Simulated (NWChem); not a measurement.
# SVWN5/cc-pVDZ (density fitting) run of C4H8O (2-butanone)

What is the electronic atomisation energy of C4H8O (2-butanone) at SVWN5/cc-pVDZ (density fitting)? 

The results are computed with NWChem 7.3.0.

## 1. Starting point

The species is C4H8O (13 atoms), meant as a singlet with charge 0. As SMILES, `CCC(C)=O`. The shape is that of a PBE0-D4/def2-TZVP optimisation. This is one conformer, not always the lowest.

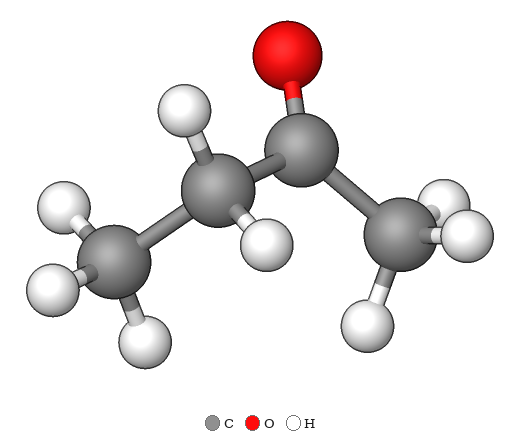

The structure, seen from a chosen angle (carbon grey, oxygen red, hydrogen white).

## 2. A single-point energy at SVWN5/cc-pVDZ (density fitting) (run 1)

Input file c4h8o.nw:

```
START c4h8o
memory stack 880 mb heap 220 mb global 1100 mb

GEOMETRY units angstrom noautosym nocenter noautoz
  C     -1.145600     1.128600    -0.438000
  C      0.104000     0.866600     0.400200
  C      0.917600    -0.253800    -0.206600
  C      0.580900    -1.652300     0.236700
  O      1.778900    -0.032900    -1.021800
  H     -1.729800     1.946300    -0.012200
  H     -0.871200     1.401500    -1.458700
  H     -1.791800     0.248500    -0.484700
  H     -0.181700     0.612400     1.425300
  H      0.731300     1.759600     0.423400
  H     -0.499800    -1.816400     0.230900
  H      0.914800    -1.787200     1.270500
  H      1.077500    -2.382200    -0.399800
END

BASIS "ao basis" spherical bse
  * library cc-pVDZ
END

BASIS "cd basis" spherical
  * library "dgauss a2 dft coulomb fitting"
END

DFT
  xc slater vwn_5
  grid fine
  convergence energy 1e-08
  iterations 100
  mulliken
  print low
END

TASK dft
```

Run with:

```bash
$ nwchem c4h8o.nw > c4h8o.out
```

The program printed:

```text
[...]
 d= 0,ls=0.0,diis     1   -230.3188226220 -4.07D+02  2.65D-02  1.32D+00     2.5
[...]
 d= 0,ls=0.0,diis    11   -230.4456489790 -6.34D-09  3.08D-07  2.29D-09     9.3
         Total DFT energy =     -230.445648978975
      One electron energy =     -664.325184708090
           Coulomb energy =      288.088438564985
    Exchange-Corr. energy =      -31.206960366260
 Nuclear repulsion energy =      176.998057530390
[...]
      Total Density - Mulliken Population Analysis
     ---------------------------------------------
    Atom       Charge   Shell Charges
 -----------   ------   -------------------------------------------------------
    1 C    6     6.16   2.02  0.64  0.39  2.16  0.90  0.05
    2 C    6     6.10   2.02  0.65  0.38  2.16  0.82  0.06
    3 C    6     6.07   2.02  0.69  0.45  2.01  0.73  0.17
    4 C    6     6.13   2.02  0.65  0.34  2.18  0.90  0.04
    5 O    8     8.14   2.01  0.84  0.86  2.82  1.59  0.02
    6 H    1     0.93   0.71  0.19  0.03
    7 H    1     0.92   0.71  0.19  0.03
    8 H    1     0.93   0.71  0.20  0.03
    9 H    1     0.95   0.72  0.20  0.03
   10 H    1     0.93   0.71  0.19  0.03
[...]
```

Wall time 9.9 s (1 thread of Intel Xeon Platinum 8488C (Sapphire Rapids), shared host); peak memory 0.12 GiB.

## 3. The C atom (run 2)

Input file run.nw:

```
START run
TITLE "C SVWN5"
memory stack 880 mb heap 220 mb global 1100 mb

GEOMETRY units angstroms noautosym nocenter noautoz
C     0.000000    0.000000    0.000000
END

BASIS spherical bse
C library cc-pVDZ
END

BASIS "cd basis" spherical
C library "dgauss a2 dft coulomb fitting"
END

DFT
xc slater vwn_5
mult 3
grid fine
convergence energy 1e-08
iterations 100
mulliken
print low
END

TASK dft energy
```

Run the same way, it converges to -37.45797 Eh (log not shown).

Run 3 isn't shown in full; the table further down has it.

## 4. The O atom, same level (run 4)

Input file sp.nw:

```
START sp
memory 2200 mb
charge 0

GEOMETRY units angstroms noautosym nocenter noautoz
  O      0.000000     0.000000     0.000000
END

BASIS "ao basis" spherical bse
  * library cc-pVDZ
END

BASIS "cd basis" spherical
  * library "dgauss a2 dft coulomb fitting"
END

DFT
  xc slater vwn_5
  mult 3
  grid fine
  convergence energy 1e-08
  maxiter 100
  mulliken
  print low
END

TASK dft energy
```

Run the same way, it converges to -74.49507 Eh (log not shown).

## 5. The series

```
run                             level  partner  energy (Eh)  wall time
  1   SVWN5/cc-pVDZ (density fitting)     base  -230.445649      9.9 s
  2  USVWN5/cc-pVDZ (density fitting)    atoms   -37.457972     0.75 s
  3  USVWN5/cc-pVDZ (density fitting)    atoms    -0.477611     0.65 s
  4  USVWN5/cc-pVDZ (density fitting)    atoms   -74.495073     0.73 s
```

## 6. What came out

Level: SVWN5/cc-pVDZ (density fitting).

| quantity | value |
| --- | --- |
| O atom: total energy | -74.49507 Eh |
| O atom: ⟨S²⟩ | 2.002 |
| electronic atomisation energy | 62.526 eV |

In words: Taking the molecule apart into free atoms costs 62.53 eV (1442 kcal/mol), before zero-point energy and without spin-orbit coupling. All runs together took 12 s, the longest 9.9 s.
